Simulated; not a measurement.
## 1T-NiO2 monolayer in a perpendicular field

Wanted: the out-of-plane response of the 1T-NiO2 monolayer. A positive field points along +c.

Program: an electronic-structure code. Level of theory: plane-wave DFT, PBE-D3(BJ), built-in PAW (set soft_1); PAW set soft_1. Results are calculated unless marked as measured.

## 1. The structure

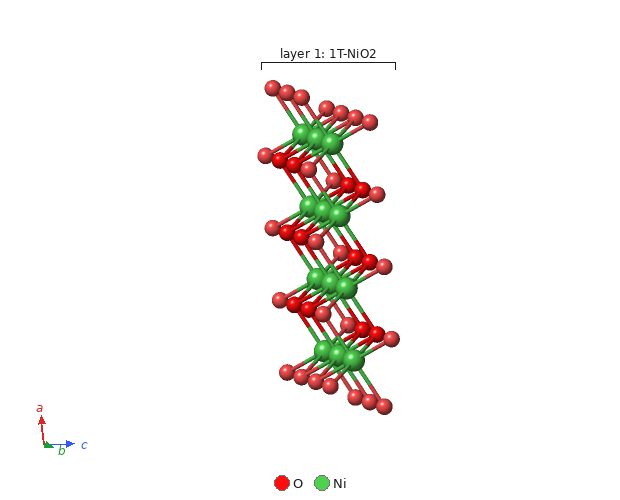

The cell as given, from the side, with the c axis across the page (oxygen red, nickel green). 3×2×1 cells are drawn. Some periodic images of atoms are drawn too.

The cell holds 3 atoms: 2 O and 1 Ni. Its edges and angles: a = 2.590 Å, b = 2.590 Å, c = 34.990 Å, α = 90.0°, β = 90.0°, γ = 120.0°. Vacuum lies along c.

## 2. Relaxation

The starting cell is a guess, so the in-plane lattice and the atoms are relaxed first, with the slab cut off from its images along the normal.

Input file input.yaml:

```yaml
crystal:
  lattice:
    - [2.589848, 0.0, 0.0]
    - [-1.294924, 2.2428741599, 0.0]
    - [0.0, 0.0, 34.9898191986]
  atoms:
    - { symbol: O, position: [0.6666666667, 0.3333333333, 0.4715657405] }
    - { symbol: Ni, position: [0.0, 0.0, 0.5] }
    - { symbol: O, position: [0.3333333333, 0.6666666667, 0.5284342595] }
  periodic: [true, true, false]
kpoints:
  mp_grid: { grid: [12, 12, 1] }
hamiltonian:
  xc: pbe
  dispersion: d3bj
  pseudopotentials: { kind: paw, paw: { folder: soft_1 } }
scf:
  occupations: { method: fermi_dirac, width: 0.05 }
  convergence: { dr2_threshold: 1.0e-09 }
relax:
  f_tol: 0.004
  max_steps: 90
  cell: {}
output:
  write_potential: true
  write_density: true
  volumetric_format: npy
```

On the command line:

```
> dft run input.yaml --threads 2 --pin off --max-ram 3072MiB --backend cpu --events-out ev --progress --plain --runs-dir out
```

Numbers of over 12 decimals in the logs are rounded to 6 here.

Log:

```text
Warning: relax.cell: scf.convergence.dr2_threshold = 1e-9 eV is looser than the 2.0868728378e-10 eV advised for a relaxation that steers and ends on the stress (1e-10 eV for each atom of the cell: 3, times the square of relax.cell.stress_2d_tol = 0.05 N/m over 12.0 Å (the atoms' height at the walk's start and 5 Å past either face), 4.170e-2 GPa, over a crystal's default 0.05). What an SCF threshold leaves in a stress goes as its square root, and in the free energy as the threshold itself, and one threshold admits the most on a small cell: [figures from the program's tests cut] Set scf.convergence.dr2_threshold to 2.0868728378e-10 eV or tighter. [rest of the remark cut]
Engine: dft, aarch64-unknown-linux-gnu
Pseudopotentials: kind: paw
Pseudopotential: O, paw, valence charge 6, recommended cutoff 420 eV (normal), soft_1/O.paw
Pseudopotential: Ni, paw, valence charge 18, recommended cutoff 420 eV (normal), soft_1/Ni.paw
Functional definition: PBE
  parameter kappa = 0.804
  parameter beta = 0.066725
  exchange = pbe_x(kappa = kappa, mu = beta*pi^2/3)
  correlation = pbe_c(beta = beta)
Crystal: 3 atoms, lattice volume = 203.245 Å³
Basis set: ecut = 420 eV, 4071 PW (Γ), exchange–correlation on 36×36×480 points (8 copies of the dense FFT grid, shifted against one another)
Bands: 19, of which v1, the nominal top of the filled ones, is band 15 counted from 1 (14 counted from 0)
Symmetry: 12 space group operations
Space group: P-3m1 (ITA 164), of the structure as read, at distance tolerance 5.9e-5 Å
k-points: 19 of 144
Non-local potential: O, projectors of the file, l = 0: 2, l = 1: 2, l = 2: 1
Non-local potential: Ni, projectors of the file, l = 0: 3, l = 1: 2, l = 2: 3, l = 3: 1
PAW form: soft (Blöchl's): semilocal exchange-correlation on the pseudo side does not see the compensation charge
PAW one-centre angular grid: O, 110 points (default); XC on 64 Gauss nodes
PAW one-centre angular grid: Ni, 590 points (default); XC on 64 Gauss nodes
Initial density: superposition of atomic densities (neutral atoms: chi_scale 0, normalization atom)
Initial wavefunctions: pseudopotential atomic-orbital guess
Functional: x = pbe(κ = 0.804, μ = 0.219515), c = pbe(β = 0.066725)
SCF iter   1: F=—  HF=-6973.052315 eV  |F-HF|=—  |Δ(HF+E_count)|=         —  Δρ=8.70e-2  dr2=1.08e1  ethr=3.10e-3  ⟨swp⟩=12.6  Hψ=2976  notcnv=0
preconditioner: auto → Resta (q_TF=auto, 1.983 Å⁻¹)  ε∞=1.8  [insulator: Δε(μ)=1.821 eV  Ē_g=13.614 eV  σ=0.050 eV  W_gap=1.00  n_scr=22 (ndim 8)  ℏωp=12.2 eV  f_vac=0.849  D(μ)=0.00/eV (n_scr^D=0)  ε∞_Penn≈1.8  vacuum switching on, ρ_ref=1.3e-2 e/Å³]
SCF iter   2: F=—  HF=-6977.032326 eV  |F-HF|=—  |Δ(HF+E_count)|=    3.98e0  Δρ=1.68e-1  dr2=4.05e1  ethr=3.10e-3  ⟨swp⟩=6.1  Hψ=1466  notcnv=0  recentre
preconditioner: auto → LDOS  [insulator: Δε(μ)=0.219 eV  Ē_g=14.115 eV  σ=0.050 eV  W_gap=0.80  n_scr=22 (ndim 8)  ℏωp=12.2 eV  f_vac=0.853  D(μ)=0.26/eV (n_scr^D=4)  ε∞_Penn≈1.7  β→1.0]
SCF iter   3: F=—  HF=-6971.906542 eV  |F-HF|=—  |Δ(HF+E_count)|=    5.13e0  Δρ=5.12e-2  dr2=3.49e0  ethr=3.10e-3  ⟨swp⟩=6.1  Hψ=1388  notcnv=0
SCF iter   4: F=—  HF=-6971.454222 eV  |F-HF|=—  |Δ(HF+E_count)|=   4.52e-1  Δρ=4.98e-3  dr2=1.42e-2  ethr=3.10e-3  ⟨swp⟩=3.3  Hψ=865  notcnv=0
SCF iter   5: F=—  HF=-6971.460485 eV  |F-HF|=—  |Δ(HF+E_count)|=   6.26e-3  Δρ=3.34e-3  dr2=1.40e-2  ethr=4.74e-5  ⟨swp⟩=3.7  Hψ=1100  notcnv=0
SCF iter   6: F=—  HF=-6971.458831 eV  |F-HF|=—  |Δ(HF+E_count)|=   1.65e-3  Δρ=5.31e-4  dr2=2.27e-4  ethr=4.66e-5  ⟨swp⟩=2.6  Hψ=542  notcnv=0
SCF iter   7: F=—  HF=-6971.458893 eV  |F-HF|=—  |Δ(HF+E_count)|=   6.21e-5  Δρ=6.88e-5  dr2=6.67e-6  ethr=7.56e-7  ⟨swp⟩=3.4  Hψ=912  notcnv=0
SCF iter   8: F=—  HF=-6971.458864 eV  |F-HF|=—  |Δ(HF+E_count)|=   2.91e-5  Δρ=4.63e-5  dr2=1.29e-6  ethr=2.22e-8  ⟨swp⟩=4.4  Hψ=991  notcnv=0
SCF iter   9: F=—  HF=-6971.458863 eV  |F-HF|=—  |Δ(HF+E_count)|=   6.34e-7  Δρ=9.54e-6  dr2=8.40e-8  ethr=4.29e-9  ⟨swp⟩=2.7  Hψ=737  notcnv=0
SCF iter  10: F=—  HF=-6971.458863 eV  |F-HF|=—  |Δ(HF+E_count)|=   1.38e-8  Δρ=1.91e-6  dr2=3.07e-9  ethr=2.80e-10  ⟨swp⟩=3.1  Hψ=670  notcnv=0
SCF iter  11: F=-6971.458863 eV  HF=-6971.458863 eV  |F-HF|=1.21e-10  |Δ(HF+E_count)|=  7.95e-10  Δρ=3.35e-7  dr2=7.07e-11  ethr=3.33e-12  ⟨swp⟩=13.4  Hψ=3073  notcnv=0
SCF 1 converged in 11 iterations: F = -6971.458863 eV  dr2 = 7.07e-11
  greatest PAW one-centre occupation: 1.000 electrons in one spin orbital (limit 2), on the Ni atom at site 1 (counted from 0), in its partial waves of l = 0
relax step   1: F+E_penalty+E_count = -6971.45886312 eV  Δ(F+E_penalty+E_count) = +0.000e0 eV  max|allowed force component| = 1.323e0 eV/Å  Δτ_max = 0.0000 Å  P = +23.812 N/m  Ω = 203.245 Å³  fix = [c, alpha, beta]  reactions: c +0.000 N/m  (11 SCF iters, accepted)
Crystal: 3 atoms, lattice volume = 216.768 Å³
Basis set: ecut = 420 eV, 4323 PW (Γ), exchange–correlation on 36×36×480 points (8 copies of the dense FFT grid, shifted against one another)
Initial density: handed on by an earlier stage of this run
Initial wavefunctions: those handed on with the density
iter 1 solved again at ethr=4.13e-4 eV; its pass at ethr=3.10e-3 eV (dr2=1.24e-1 eV) is discarded
SCF iter   1: F=—  HF=-6971.858075 eV  |F-HF|=—  |Δ(HF+E_count)|=         —  Δρ=8.68e-3  dr2=1.24e-1  ethr=4.13e-4  ⟨swp⟩=2.1  Hψ=2929  notcnv=0
preconditioner: auto → Resta (q_TF=auto, 1.962 Å⁻¹)  ε∞=1.9  [insulator: Δε(μ)=1.611 eV  Ē_g=12.472 eV  σ=0.050 eV  W_gap=1.00  n_scr=20 (ndim 8)  ℏωp=11.8 eV  f_vac=0.860  D(μ)=0.00/eV (n_scr^D=0)  ε∞_Penn≈1.9  vacuum switching on, ρ_ref=1.1e-2 e/Å³]
SCF iter   2: F=—  HF=-6971.922216 eV  |F-HF|=—  |Δ(HF+E_count)|=   6.41e-2  Δρ=2.08e-2  dr2=6.67e-1  ethr=4.13e-4  ⟨swp⟩=3.7  Hψ=827  notcnv=0  recentre
SCF iter   3: F=—  HF=-6971.844972 eV  |F-HF|=—  |Δ(HF+E_count)|=   7.72e-2  Δρ=2.44e-3  dr2=7.69e-3  ethr=4.13e-4  ⟨swp⟩=4.7  Hψ=1087  notcnv=0
SCF iter   4: F=—  HF=-6971.845358 eV  |F-HF|=—  |Δ(HF+E_count)|=   3.86e-4  Δρ=6.35e-4  dr2=4.01e-4  ethr=2.56e-5  ⟨swp⟩=2.8  Hψ=691  notcnv=0
SCF iter   5: F=—  HF=-6971.845506 eV  |F-HF|=—  |Δ(HF+E_count)|=   1.48e-4  Δρ=1.67e-4  dr2=4.23e-5  ethr=1.34e-6  ⟨swp⟩=3.5  Hψ=840  notcnv=0
SCF iter   6: F=—  HF=-6971.845542 eV  |F-HF|=—  |Δ(HF+E_count)|=   3.57e-5  Δρ=5.03e-5  dr2=3.90e-6  ethr=1.41e-7  ⟨swp⟩=2.5  Hψ=623  notcnv=0
SCF iter   7: F=—  HF=-6971.845560 eV  |F-HF|=—  |Δ(HF+E_count)|=   1.81e-5  Δρ=1.64e-5  dr2=4.24e-7  ethr=1.30e-8  ⟨swp⟩=3.3  Hψ=708  notcnv=0
SCF iter   8: F=—  HF=-6971.845547 eV  |F-HF|=—  |Δ(HF+E_count)|=   1.30e-5  Δρ=4.84e-6  dr2=3.99e-8  ethr=1.41e-9  ⟨swp⟩=2.2  Hψ=631  notcnv=0
[...]
relax step   4: F+E_penalty+E_count = -6972.02428265 eV  Δ(F+E_penalty+E_count) = -3.571e-3 eV  max|allowed force component| = 3.944e-2 eV/Å  Δτ_max = 0.0009 Å  P = +0.196 N/m  Ω = 235.720 Å³  energy of the carried Pulay correction = -1.439e-2 eV  fix = [c, alpha, beta]  reactions: c +0.000 N/m  (9 SCF iters, accepted)
[...]
relax step   5: F+E_penalty+E_count = -6972.02430065 eV  Δ(F+E_penalty+E_count) = -1.800e-5 eV  max|allowed force component| = 4.035e-3 eV/Å  Δτ_max = 0.0014 Å  P = +0.003 N/m  Ω = 235.906 Å³  energy of the carried Pulay correction = -1.446e-2 eV  fix = [c, alpha, beta]  reactions: c +0.000 N/m  (7 SCF iters, accepted)
[...]
relax step   6: F+E_penalty+E_count = -6972.02430917 eV  Δ(F+E_penalty+E_count) = -8.520e-6 eV  max|allowed force component| = 2.538e-5 eV/Å  Δτ_max = 0.0003 Å  P = -0.000 N/m  Ω = 235.887 Å³  energy of the carried Pulay correction = -1.446e-2 eV  fix = [c, alpha, beta]  reactions: c -0.000 N/m  (5 SCF iters, accepted)
[...]
relax step   7: F+E_penalty+E_count = -6972.06949069 eV  Δ(F+E_penalty+E_count) = -4.518e-2 eV  max|allowed force component| = 3.855e-3 eV/Å  Δτ_max = 0.0000 Å  P = +1.373 N/m  Ω = 235.887 Å³  fix = [c, alpha, beta]  reactions: c +0.000 N/m  stress off target by 1.37e0 N/m on what of the cell is left free  SCF on the basis re-selected at this cell (its energy is not comparable with the rows above)  (8 SCF iters)
[...]
relax step   8: F+E_penalty+E_count = -6972.07236556 eV  Δ(F+E_penalty+E_count) = -2.875e-3 eV  max|allowed force component| = 2.513e-3 eV/Å  Δτ_max = 0.0071 Å  P = +0.252 N/m  Ω = 238.727 Å³  energy of the carried Pulay correction = -1.209e-3 eV  fix = [c, alpha, beta]  reactions: c +0.000 N/m  (8 SCF iters, accepted)
[...]
relax step   9: F+E_penalty+E_count = -6972.07221641 eV  Δ(F+E_penalty+E_count) = +1.492e-4 eV  max|allowed force component| = 1.726e-4 eV/Å  Δτ_max = 0.0019 Å  P = +0.005 N/m  Ω = 239.404 Å³  energy of the carried Pulay correction = -1.518e-3 eV  fix = [c, alpha, beta]  reactions: c +0.000 N/m  (7 SCF iters, accepted)
iter 1 solved again at ethr=1.26e-7 eV; its pass at ethr=3.10e-3 eV (dr2=3.78e-5 eV) is discarded
SCF iter   1: F=—  HF=-6972.070412 eV  |F-HF|=—  |Δ(HF+E_count)|=         —  Δρ=1.47e-4  dr2=1.60e-6  ethr=1.26e-7  ⟨swp⟩=5.5  Hψ=4285  notcnv=0
preconditioner: auto → Resta (q_TF=auto, 1.930 Å⁻¹)  ε∞=1.9  [insulator: Δε(μ)=1.320 eV  Ē_g=11.815 eV  σ=0.050 eV  W_gap=1.00  n_scr=20 (ndim 8)  ℏωp=11.3 eV  f_vac=0.860  D(μ)=0.00/eV (n_scr^D=0)  ε∞_Penn≈1.9  vacuum switching on, ρ_ref=1.0e-2 e/Å³]
SCF iter   2: F=—  HF=-6972.072529 eV  |F-HF|=—  |Δ(HF+E_count)|=   2.12e-3  Δρ=7.62e-5  dr2=1.24e-6  ethr=5.33e-9  ⟨swp⟩=3.2  Hψ=859  notcnv=0
SCF iter   3: F=—  HF=-6972.073482 eV  |F-HF|=—  |Δ(HF+E_count)|=   9.53e-4  Δρ=8.14e-5  dr2=1.01e-5  ethr=4.14e-9  ⟨swp⟩=3.6  Hψ=910  notcnv=0  recentre
SCF iter   4: F=—  HF=-6972.073769 eV  |F-HF|=—  |Δ(HF+E_count)|=   2.88e-4  Δρ=6.17e-6  dr2=1.42e-8  ethr=4.14e-9  ⟨swp⟩=3.9  Hψ=932  notcnv=0
SCF iter   5: F=—  HF=-6972.073798 eV  |F-HF|=—  |Δ(HF+E_count)|=   2.83e-5  Δρ=2.13e-6  dr2=6.72e-9  ethr=4.75e-11  ⟨swp⟩=3.7  Hψ=772  notcnv=0
iter 6 met the thresholds in force, and the SCF goes on: an eigenvalue changes by 1.77 meV, over its tolerance of 1.18 meV (output.eigenvalues, Limitations)
SCF iter   6: F=-6972.073801 eV  HF=-6972.073800 eV  |F-HF|=4.86e-7  |Δ(HF+E_count)|=   2.48e-6  Δρ=6.63e-7  dr2=6.74e-10  ethr=3.33e-12  ⟨swp⟩=19.4  Hψ=3337  notcnv=0
SCF iter   7: F=-6972.073801 eV  HF=-6972.073801 eV  |F-HF|=2.12e-8  |Δ(HF+E_count)|=   4.65e-7  Δρ=5.37e-8  dr2=3.64e-12  ethr=2.25e-12  ⟨swp⟩=11.8  Hψ=2747  notcnv=0
SCF 10 converged in 7 iterations: F = -6972.073801 eV  dr2 = 3.64e-12
relax step  10: F+E_penalty+E_count = -6972.07380059 eV  Δ(F+E_penalty+E_count) = -1.584e-3 eV  max|allowed force component| = 4.210e-4 eV/Å  Δτ_max = 0.0000 Å  P = +0.016 N/m  Ω = 239.404 Å³  fix = [c, alpha, beta]  reactions: c +0.000 N/m  stress off target by 1.61e-2 N/m on what of the cell is left free  SCF on the basis re-selected at this cell (its energy is not comparable with the rows above)  (7 SCF iters)
basis re-selected at this cell: Δ(F+E_penalty+E_count) = -1.584e-3 eV, ΔP = +0.011 N/m vs the last step (what re-selecting the basis moved, of the pressure what is left beyond the Pulay correction that the steps carried, after the strain that the cell walked since its last selection, with what the two solves' SCF thresholds leave and, on support functions, any second-order correction that the steps lacked; it is no m [...]
WARN: The input density's exchange-correlation potential varies sharply where the density is thin. Do not read a vacuum level from v_tot or v_xc, or from such a field of the output density. On a cell that repeats whose density bears no net charge and no dipole along the vacuum's axis use v_es (v_loc + v_h of the components); under efield.dipole_correction with no amplitude use v_es + v_field, which holds any external [...]
SCF converged after 7 iterations
an eigenvalue changed by more than its tolerance at an iteration that met the thresholds in force, so the SCF went on 1 time: the last check found none over its tolerance
Free energy (F): -6972.073801 eV
Harris-Foulkes:  -6972.073801 eV  (|F-HF|=2.12e-8)
Internal energy: -6972.073800 eV  (E = F + TS)
E sigma→0 (E₀):  -6972.073800 eV
Entropy (-TS):   -0.000000 eV (-0.000 meV/atom)
Fermi energy:    -7.441702 eV
--- Per-component energies (eV) ---
  E_band       = -959.066604
  E_kinetic    = 667.465312
  E_local      = -98023.790749  (includes V_loc(G=0)·N_el)
  E_nonlocal   = -17.438857
  E_hartree    = 48702.046971
  E_xc         = -254.635625
  E_vxc        = -326.425770  (∫ρ·V_xc dr)
  E_paw        = -1969.516339  (= ΣΔE_a)
  E_vpaw       = -662.972973  (= ΣTr[D̂ρ^β])
  E_aug_tail   = 0.002263  (compensation charges beyond the density's cutoff)
  E_ewald      = 43924.105473
  E_disp       = -0.312249  (pairwise vdW)
  E_smearing   = -0.000000  (= −TS)
  E_closure    = 0.000000  (closes the sum)
  Σ components = -6972.073801   (vs F -6972.073801, Δ=0.00e0)
--- Forces (eV/Å), atoms counted from 1 ---
  atom   1  O      0.00000000     0.00000000    -0.00042100
  atom   2  Ni     0.00000000     0.00000000     0.00000000
  atom   3  O     -0.00000000    -0.00000000     0.00042100
  max |Σ_I F_I| component: 2.78e-17 eV/Å
--- 2D stress c σ (N/m, compression-positive) ---
        0.016119       0.000000       0.000000
        0.000000       0.016119       0.000000
        0.000000       0.000000       0.000000
  P = ½ c Tr σ = 0.0161 N/m
--- Band table (eV; the first three rows and the last of 19) ---
  k-point 0: bands = [... 11 lower, -9.3062, -9.0015, -9.0015, -8.1951, -5.6937, -5.6937, -0.8258, -0.3430]
  k-point 1: bands = [... 11 lower, -9.1881, -9.1080, -8.8690, -8.1283, -5.9233, -5.7455, -0.5964, -0.1748]
  k-point 2: bands = [... 11 lower, -9.3200, -8.8109, -8.7109, -8.1309, -6.4450, -5.8514, 0.0238, 0.3203]
  k-point 18: bands = [... 11 lower, -10.7131, -9.7231, -8.7160, -8.7160, -6.4403, -6.4403, 6.3642, 6.3793]
  the weakly bound empty levels are not read free of the cell's end (no_gap_told)
--- Relaxed structure (8 steps of the walk, 8 accepted, 2 SCFs on fresh bases) ---
  F+E_penalty+E_count = -6972.07380059 eV   max|allowed force component| = 4.210e-4 eV/Å   (the final SCF, on the basis selected at the relaxed cell)
  cell:  # Å, volume = 239.4039 Å³
    - [2.810797, 0.0, 0]
    - [-1.405398, 2.434221, 0]
    - [0, 0, 34.9898191986]
  atoms:
    - { symbol: O, position: [0.666667, 0.333333, 0.472971] }
    - { symbol: Ni, position: [0, 0, 0.5] }
    - { symbol: O, position: [0.333333, 0.666667, 0.527029] }
```

Run time: 23 s. Hardware: 2 threads of Arm Neoverse V2, shared host; peak memory 0.5 GiB; 45 s of CPU time.

This run has no spin polarisation, although Ni can carry a moment.

Step by step:

```
step  energy less that of the first step (eV)  largest force component (eV/Å)  volume (Å³)
   1                                   0.0000                          1.3227       203.25
   2                                  -0.3867                          0.7028       216.77
   3                                  -0.5618                          0.1832       233.25
   4                                  -0.5654                          0.0394       235.72
   5                                  -0.5654                          0.0040       235.91
   6                                  -0.5654                          0.0000       235.89
  7*                                  -0.6106                          0.0039       235.89
   8                                  -0.6135                          0.0025       238.73
   9                                  -0.6134                          0.0002       239.40
 10*                                  -0.6149                          0.0004       239.40
```

Relaxation steps marked * repeat the geometry before them on a plane-wave basis chosen anew for their cell, so energy and pressure can jump there.

Forces are held to the 12 operations that the run works with; a distortion that breaks them can't arise in this run.

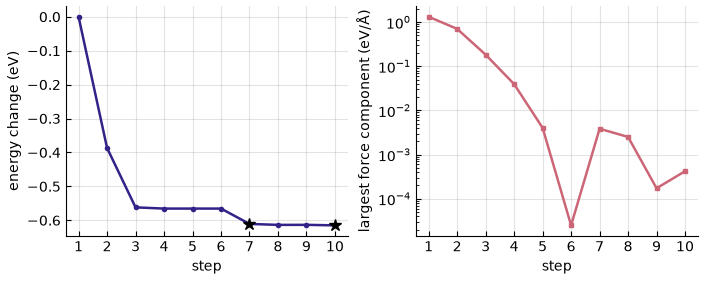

Energy and largest force along the relaxation. Stars mark steps on a basis chosen anew.

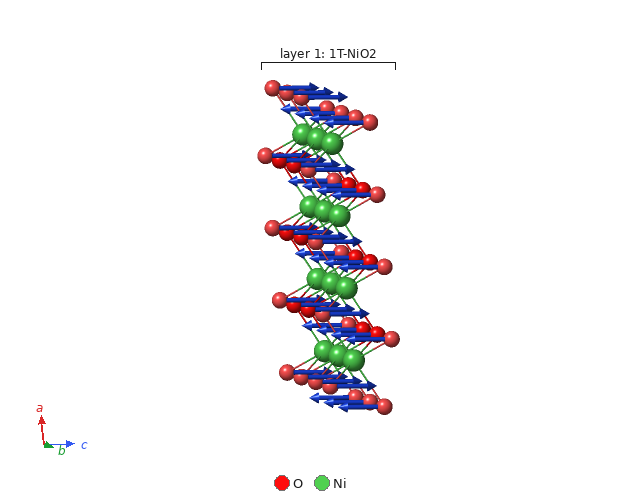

Displacements in the relaxation, exaggerated, measured against the changing cell; the longest in the cell stands for 0.05 Å. 3×2×1 cells are drawn. Some periodic images of atoms are drawn too.

```
cell as run  before  after  change
      a (Å)   2.590  2.811  +8.5 %
      b (Å)   2.590  2.811  +8.5 %
```

The atoms that moved most (Å, along periodic axes as changes of fractional coordinates times the final cell, across vacuum about the mean position):

```
atom     dx     dy      dz  length
  O1  0.000  0.000   0.049   0.049
  O3  0.000  0.000  -0.049   0.049
```

The relaxed structure:

```cif
data_structure
_symmetry_space_group_name_H-M 'P 1'
_symmetry_Int_Tables_number 1
_cell_length_a 2.8108
_cell_length_b 2.8108
_cell_length_c 34.9898
_cell_angle_alpha 90.000
_cell_angle_beta 90.000
_cell_angle_gamma 120.000
_cell_volume 239.40
loop_
_atom_site_label
_atom_site_type_symbol
_atom_site_fract_x
_atom_site_fract_y
_atom_site_fract_z
_atom_site_occupancy
O1 O 0.66667 0.33333 0.47297 1
Ni2 Ni 0.00000 0.00000 0.50000 1
O3 O 0.33333 0.66667 0.52703 1
```

The lattice constant a goes from 2.590 to 2.811 Å.

[end of part 1 of 2]

[Logs are printed without paths, hosts, clocks, repeated set-up lines and the standing remarks that a program may print on its own settings, such as how far it seeks lower states.]

[Hosts, paths, dates, database ids (printed as entryN), source tags and the programs' standing remarks are cut or masked in the printed files.]

[Maps of the electrostatic potential energy from the program leave out the sawtooth potential of an applied field or a dipole correction, so their vacuum need not be flat; planar profiles and work functions include it.]
